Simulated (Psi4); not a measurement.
**Run report: Si$_{2}$H$_{6}$, energy and gradient calculation**

System: Si$_{2}$H$_{6}$, SMILES [SiH3][SiH3].
Method: HF/STO-3G, RHF (Psi4 1.11).

The geometry comes from this level: PBE0-D4/def2-TZVP.

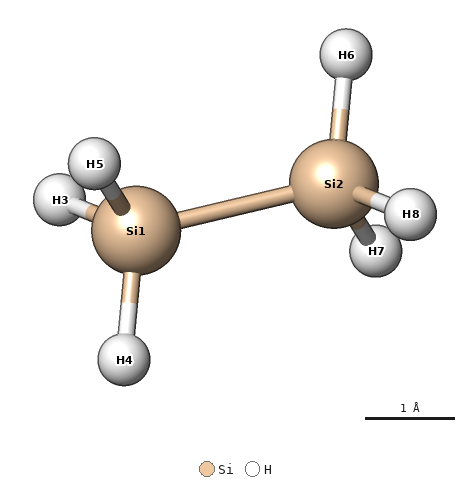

The input geometry (ball-and-stick view, seen at a tilt; atoms are numbered from 1 in the order of the input). Bond lengths as drawn: H–Si 1.49 Å and Si–Si 2.34 Å.

**Input (h6si2.py)**
```python
import psi4

psi4.set_memory(1600000000)
psi4.set_num_threads(1)
psi4.core.set_output_file('output.dat', False)

geom = psi4.geometry("""
Si    -0.64345175     0.92634375    -1.89898578
Si     0.68691545    -0.95317786     1.87271859
H      1.57584262     1.79183831    -3.39186942
H     -2.10307620    -0.91443847    -3.44289203
H     -2.28278916     3.14469324    -1.35663438
H      2.15239806     0.88552566     3.41341230
H      2.32077265    -3.17568475     1.33036719
H     -1.53256789    -1.81262530     3.36862579
units bohr
symmetry c1
""")

options = {'basis': 'STO-3G', 'reference': 'rhf', 'puream': True, 'e_convergence': 1e-09, 'd_convergence': 1e-08, 'scf_type': 'pk'}
psi4.set_options(options)

E, wfn = psi4.gradient("hf", return_wfn=True)
psi4.oeprop(wfn, "MAYER_INDICES", "DIPOLE", "LOWDIN_CHARGES")
print('gradient / Eh bohr^-1')
print(E.np.round(6))
print(f'energy = {wfn.energy():.10f} Eh')
```

Machine: 1 thread of Intel Xeon @ 2.50GHz (Skylake/Cascade Lake), 16 GiB of memory available, shared host.

Run as:
```bash
python h6si2.py
```

**Log**
```
gradient() will perform analytic gradient computation.

   => Loading Basis Set <=

    Name: STO-3G
    Role: ORBITAL
    Keyword: BASIS

         ---------------------------------------------------------
                                   SCF
                              RHF Reference
                        1 Threads,   1525 MiB Core
         ---------------------------------------------------------

  ==> Geometry <==

    Molecular point group: c1
    Full point group: C1

    Geometry (in Bohr), charge = 0, multiplicity = 1:

       Center              X                  Y                   Z               Mass
    ------------   -----------------  -----------------  -----------------  -----------------
         SI          -0.665186671876     0.939763876876    -1.885849113124    27.976926534650
         SI           0.665180528124    -0.939757733124     1.885855256876    27.976926534650
         H            1.554107698124     1.805258436876    -3.378732753124     1.007825032230
         H           -2.124811121876    -0.901018343124    -3.429755363124     1.007825032230
         H           -2.304524081876     3.158113366876    -1.343497713124     1.007825032230
         H            2.130663138124     0.898945786876     3.426548966876     1.007825032230
         H            2.299037728124    -3.162264623124     1.343503856876     1.007825032230
         H           -1.554302811876    -1.799205173124     3.381762456876     1.007825032230

  Running in c1 symmetry.

  Rotational constants: A =      1.43167  B =      0.16934  C =      0.16934 [cm^-1]
  Rotational constants: A =  42920.40305  B =   5076.82377  C =   5076.82214 [MHz]
  Nuclear repulsion =   90.773081169321117

  Charge       = 0
  Multiplicity = 1
  Electrons    = 34
  Nalpha       = 17
  Nbeta        = 17

  ==> Algorithm <==

  SCF Algorithm Type is PK.
  DIIS enabled.
  MOM disabled.
  Fractional occupation disabled.
  Guess Type is SAD.
  Energy threshold   = 1.00e-09
  Density threshold  = 1.00e-08
  Integral threshold = 1.00e-12

  ==> Primary Basis <==

  Basis Set: STO-3G
    Blend: STO-3G
    Number of shells: 16
    Number of basis functions: 24
    Number of Cartesian functions: 24
    Spherical Harmonics?: true
    Max angular momentum: 1

  ==> Integral Setup <==

  Using in-core PK algorithm.
   Calculation information:
      Number of atoms:                   8
      Number of AO shells:              16
      Number of primitives:             48
      Number of atomic orbitals:        24
      Number of basis functions:        24

      Integral cutoff                 1.00e-12
      Number of threads:                 1

  Performing in-core PK
  Using 90300 doubles for integral storage.
  We computed 8636 shell quartets total.
  Whereas there are 9316 unique shell quartets.

  ==> DiskJK: Disk-Based J/K Matrices <==

    J tasked:                  Yes
    K tasked:                  Yes
    wK tasked:                  No
    Memory [MiB]:             1144
    Schwarz Cutoff:          1E-12

  Minimum eigenvalue in the overlap matrix is 2.9370988604E-01.
  Reciprocal condition number of the overlap matrix is 1.5009935673E-01.
    Using symmetric orthogonalization.

  ==> Pre-Iterations <==

  SCF Guess: Superposition of Atomic Densities via on-the-fly atomic UHF (no occupation information).

   -------------------------
    Irrep   Nso     Nmo
   -------------------------
     A         24      24
   -------------------------
    Total      24      24
   -------------------------

  ==> Iterations <==

                        Total Energy        Delta E     RMS |[F,P]|

   @RHF iter SAD:  -572.19480756477128   -5.72195e+02   0.00000e+00
   @RHF iter   1:  -574.68801296207221   -2.49321e+00   3.23394e-03 DIIS/ADIIS
   @RHF iter   2:  -574.69304445079183   -5.03149e-03   4.51949e-04 DIIS/ADIIS
   @RHF iter   3:  -574.69315551651448   -1.11066e-04   1.01486e-04 DIIS/ADIIS
   @RHF iter   4:  -574.69316307294548   -7.55643e-06   4.62343e-06 DIIS
   @RHF iter   5:  -574.69316308522355   -1.22781e-08   2.70727e-07 DIIS
   @RHF iter   6:  -574.69316308528005   -5.65024e-11   2.30057e-08 DIIS
   @RHF iter   7:  -574.69316308528062   -5.68434e-13   2.85435e-09 DIIS
  Energy and wave function converged.

  ==> Post-Iterations <==

    Orbital Energies [Eh]
    ---------------------

    Doubly Occupied:

       1A    -67.951170     2A    -67.951062     3A     -5.939756
       4A     -5.938414     5A     -3.965569     6A     -3.964567
       7A     -3.964567     8A     -3.963545     9A     -3.962930
      10A     -3.962929    11A     -0.709630    12A     -0.628462
      13A     -0.432624    14A     -0.432613    15A     -0.401166
      16A     -0.401155    17A     -0.320669

    Virtual:

      18A      0.406084    19A      0.488527    20A      0.488548
      21A      0.540496    22A      0.547995    23A      0.616360
      24A      0.616388

    Final Occupation by Irrep:
              A
    DOCC [    17 ]
    NA   [    17 ]
    NB   [    17 ]

  @RHF Final Energy:  -574.69316308528062

   => Energetics <=

    Nuclear Repulsion Energy =             90.7730811693211166
    One-Electron Energy =                -981.1508328766669820
    Two-Electron Energy =                 315.6845886220652346
    Total Energy =                       -574.6931630852806165

Computation Completed

Properties will be evaluated at   0.000000,   0.000000,   0.000000 [a0]

Properties computed using the SCF density matrix

 Multipole Moments:

 ------------------------------------------------------------------------------------
     Multipole            Electronic (a.u.)      Nuclear  (a.u.)        Total (a.u.)
 ------------------------------------------------------------------------------------

 L = 1.  Multiply by 2.5417464519 to convert [e a0] to [Debye]
 Dipole X            :         -0.0001243            0.0000845           -0.0000398
 Dipole Y            :          0.0001294           -0.0000845            0.0000448
 Dipole Z            :          0.0001255           -0.0000845            0.0000409
 Magnitude           :                                                    0.0000726

 ------------------------------------------------------------------------------------

	total time  =          1 seconds =       0.02 minutes

         ------------------------------------------------------------
                                   SCF GRAD
         ------------------------------------------------------------

  ==> Geometry <==

    Molecular point group: c1
    Full point group: C1

    Geometry (in Bohr), charge = 0, multiplicity = 1:

       Center              X                  Y                   Z               Mass
    ------------   -----------------  -----------------  -----------------  -----------------
         SI          -0.665186671876     0.939763876876    -1.885849113124    27.976926534650
         SI           0.665180528124    -0.939757733124     1.885855256876    27.976926534650
         H            1.554107698124     1.805258436876    -3.378732753124     1.007825032230
         H           -2.124811121876    -0.901018343124    -3.429755363124     1.007825032230
         H           -2.304524081876     3.158113366876    -1.343497713124     1.007825032230
         H            2.130663138124     0.898945786876     3.426548966876     1.007825032230
         H            2.299037728124    -3.162264623124     1.343503856876     1.007825032230
         H           -1.554302811876    -1.799205173124     3.381762456876     1.007825032230

  Nuclear repulsion =   90.773081169321117

  ==> Basis Set <==

  Basis Set: STO-3G
    Blend: STO-3G
    Number of shells: 16
    Number of basis functions: 24
    Number of Cartesian functions: 24
    Spherical Harmonics?: true
    Max angular momentum: 1

  ==> DirectJKGrad: Integral-Direct SCF Gradients <==

    Gradient:                    1
    J tasked:                  Yes
    K tasked:                  Yes
    wK tasked:                  No
    Integrals threads:           1
    Schwarz Cutoff:          1E-12

  -Total Gradient:
     Atom            X                  Y                   Z
    ------   -----------------  -----------------  -----------------
       1       -0.000807697385     0.001107550353    -0.002223816204
       2        0.000779845251    -0.001077629218     0.002255892661
       3        0.027217873301     0.009689576865    -0.016509837197
       4       -0.017038879404    -0.022864606083    -0.017116561773
       5       -0.019203412623     0.025955817917     0.007978806289
       6        0.017106924235     0.022827400638     0.017063374358
       7        0.019148222372    -0.026024950994    -0.007979289056
       8       -0.027202875747    -0.009613159474     0.016531430926

	total time  =          0 seconds =       0.00 minutes

Properties will be evaluated at   0.000000,   0.000000,   0.000000 [a0]
OEProp: No title given, name of density matrix used for the following properties is 'SCF density'

 Multipole Moments:

 ------------------------------------------------------------------------------------
     Multipole            Electronic (a.u.)      Nuclear  (a.u.)        Total (a.u.)
 ------------------------------------------------------------------------------------

 L = 1.  Multiply by 2.5417464519 to convert [e a0] to [Debye]
 Dipole X            :         -0.0001243            0.0000845           -0.0000398
 Dipole Y            :          0.0001294           -0.0000845            0.0000448
 Dipole Z            :          0.0001255           -0.0000845            0.0000409
 Magnitude           :                                                    0.0000726

 ------------------------------------------------------------------------------------
  Lowdin Charges: (a.u.)
   Center  Symbol    Alpha    Beta     Spin     Total
       1    SI     6.76579  6.76579  0.00000  0.46843
       2    SI     6.76579  6.76579  0.00000  0.46843
       3     H     0.57807  0.57807  0.00000 -0.15615
       4     H     0.57807  0.57807  0.00000 -0.15614
       5     H     0.57807  0.57807  0.00000 -0.15614
       6     H     0.57807  0.57807  0.00000 -0.15614
       7     H     0.57807  0.57807  0.00000 -0.15615
       8     H     0.57807  0.57807  0.00000 -0.15614

  Total alpha = 17.00000, Total beta = 17.00000, Total charge = -0.00000

  Mayer Bond Indices:

  Irrep: 1 Size: 8 x 8

                 1                   2                   3                   4                   5

    1     0.00000000000000     0.91009540450915     0.93233487708422     0.93233548185466     0.93233476280534
    2     0.91009540450915     0.00000000000000     0.01603330802286     0.01603361389511     0.01603398191818
    3     0.93233487708422     0.01603330802286     0.00000000000000     0.01153916473444     0.01153894033669
    4     0.93233548185466     0.01603361389511     0.01153916473444     0.00000000000000     0.01153910975085
    5     0.93233476280534     0.01603398191818     0.01153894033669     0.01153910975085     0.00000000000000
    6     0.01603364891449     0.93233644613919     0.00000571510970     0.00401965643933     0.00000488291771
    7     0.01603275585767     0.93233575368453     0.00000489303426     0.00000571696099     0.00402001337965
    8     0.01603321282901     0.93233582523298     0.00401991306689     0.00000488525272     0.00000571465198

                 6                   7                   8

    1     0.01603364891449     0.01603275585767     0.01603321282901
    2     0.93233644613919     0.93233575368453     0.93233582523298
    3     0.00000571510970     0.00000489303426     0.00401991306689
    4     0.00401965643933     0.00000571696099     0.00000488525272
    5     0.00000488291771     0.00402001337965     0.00000571465198
    6     0.00000000000000     0.01153888778067     0.01153845281367
    7     0.01153888778067     0.00000000000000     0.01153881888898
    8     0.01153845281367     0.01153881888898     0.00000000000000

  Atomic Valences:

 #  #
 Irrep: 1
      1:    3.755200143854538
      2:    3.755204333401992
      3:    0.975476811389049
      4:    0.975477628888095
      5:    0.975477405760393
      6:    0.975477690114746
      7:    0.975476839586759
      8:    0.975476822736223
```

**Standard output**
```
gradient / Eh bohr^-1
[[-0.000808  0.001108 -0.002224]
 [ 0.00078  -0.001078  0.002256]
 [ 0.027218  0.00969  -0.01651 ]
 [-0.017039 -0.022865 -0.017117]
 [-0.019203  0.025956  0.007979]
 [ 0.017107  0.022827  0.017063]
 [ 0.019148 -0.026025 -0.007979]
 [-0.027203 -0.009613  0.016531]]
energy = -574.6931630853 Eh
```

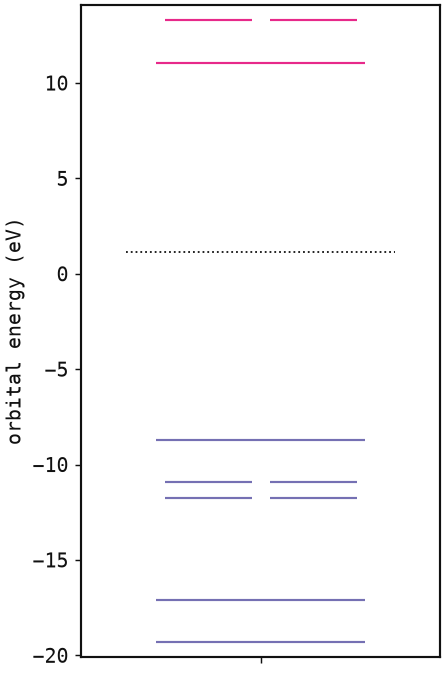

Orbital energies near the frontier; the dotted line parts filled from empty levels, and levels within 0.02 eV of each other stand side by side. Highest filled −8.73 eV, lowest empty 11.05 eV, 19.78 eV apart.

**Key numbers**

| quantity | value |
| --- | --- |
| outcome | converged |
| total energy | −574.693163 hartree |
| basis functions | 24 |
| largest force | 1.711 eV/Å |
| HOMO | −8.73 eV |
| LUMO | 11.05 eV |
| dipole moment | 0.00 D |
| wall time | 2.6 s |
| peak memory | 0.18 GiB |
